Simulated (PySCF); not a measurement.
C₆H₁₄B₂OSi

Input

```
{"job": {"kind": "nmr", "xc": "PBE0", "basis": "pcSseg-1"}, "charge": 0, "multiplicity": 1}
B      0.841073    -3.160449     1.799425
O      0.661379    -2.166476     0.989935
B      0.460407    -1.158507     0.183423
C      1.609167    -0.211588    -0.172970
C      2.496040     0.560465    -0.466102
Si     3.853408     1.730670    -0.913825
C     -0.987090    -0.897106    -0.466434
C     -1.453454     0.562993    -0.373688
C     -2.791291     0.749101    -1.087172
C     -1.567119     0.992202     1.087479
H      1.160466    -4.212981     1.368700
H      0.678688    -3.003362     2.959087
H      5.023260     0.944780    -1.318178
H      3.398760     2.578245    -2.020103
H      4.162801     2.548407     0.263095
H     -1.739454    -1.540095    -0.002134
H     -0.947566    -1.174490    -1.523787
H     -0.703341     1.195668    -0.861463
H     -2.710774     0.470586    -2.135628
H     -3.558000     0.129128    -0.626032
H     -3.112708     1.787366    -1.033509
H     -2.281296     0.362141     1.614666
H     -1.903093     2.024602     1.160330
H     -0.601997     0.908465     1.582442
```

Launched as:

```sh
OMP_NUM_THREADS=1 python probes_run.py task.json out
```

Geometry: GFN2-xTB.

These are results of PBE0/pcSseg-1, SCF density, gas phase, non-relativistic in PySCF 2.14.0, not measurements.

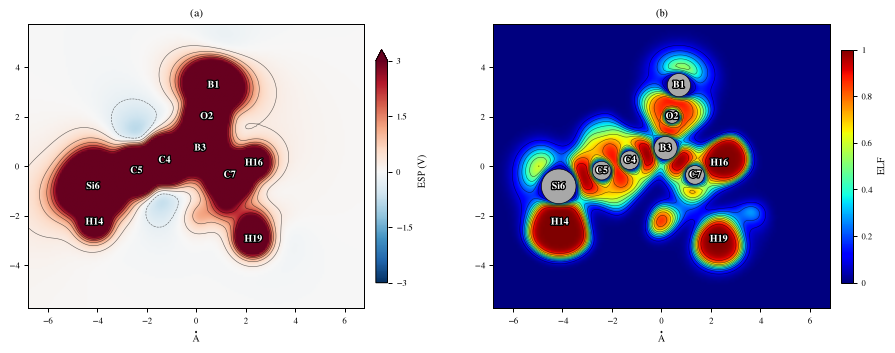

Figure 1. (a) electrostatic potential; (b) electron localisation function on the plane of atoms C4, B3 and C7. Grey discs cover the atomic cores in the ELF map.

Question: What do the fields say about this system?

Answer:
- The section cuts through B, O, C, Si and H sites.
- C–C (1.21 Å): the ELF peaks at about 0.85 between the atoms: a multiple bond.
- B–O (1.29 Å): the ELF peaks at about 0.90 between the atoms; a short, strongly polar bond.
- C–B (1.53 Å): the ELF peaks at about 1 between the atoms (localised, covalent bonding).
- C–Si (1.85 Å): the ELF peaks at about 0.95 between the atoms; a covalent bond.
- C–H (1.09 Å): the ELF climbs to about 1 towards the hydrogen, as it does in any bond to H (an ordinary covalent bond to hydrogen).
- In this plane, outside the dense part of the molecule, the potential is most negative (−0.8 V) near C5.

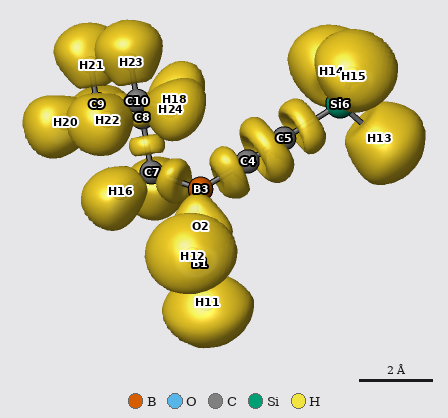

Figure 2. Isosurface of the electron localisation function at 0.75 (yellow), seen at a tilt. Core shells and regions of very low density are left out.

Question: Identify the bonds, lone pairs and shells in this picture.

Answer: The ELF exceeds this value in two regions between bonded B–C atoms (shared pairs), four regions between bonded C–C atoms (shared pairs), one region between bonded C–Si atoms (shared pairs), 14 regions around hydrogen nuclei and one region on O in which the atom's valence shell and bonds are merged.

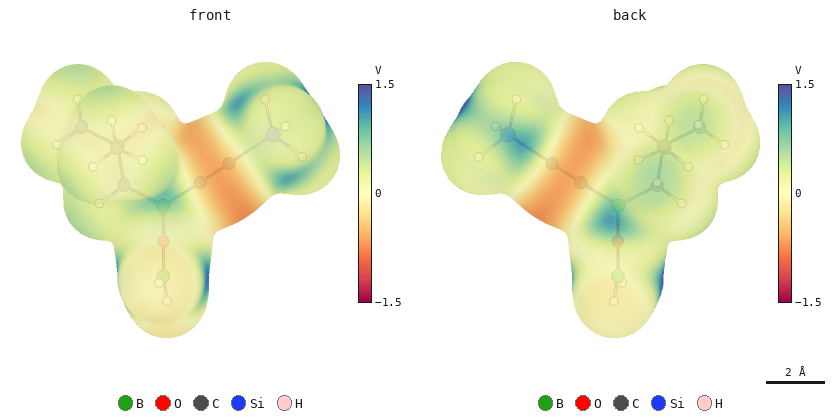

Figure 3. The molecular electrostatic potential painted on the density surface at 0.002 e/bohr³, seen from the front and from behind; red is negative and blue positive.

Question: Which sites attract a positive test charge, and which a negative one?

Answer: A positive charge is drawn to the negative regions and a negative charge to the positive ones. The most negative region (about −0.7 V, or −16 kcal/mol for a unit charge) lies over C4 and C5, the most positive (about +1.4 V, or +32 kcal/mol for a unit charge) over B1 and Si6.

Question: What dipole moment does the calculation give?

Answer: Its dipole moment is 0.75 D.

Timing: the PBE0/pcSseg-1 NMR shielding run behind this (24 atoms in its input) took 94 s of wall time on one thread of Arm Neoverse V1, with a peak memory of 1.2 GiB. The host was shared with other jobs, which can slow a run.
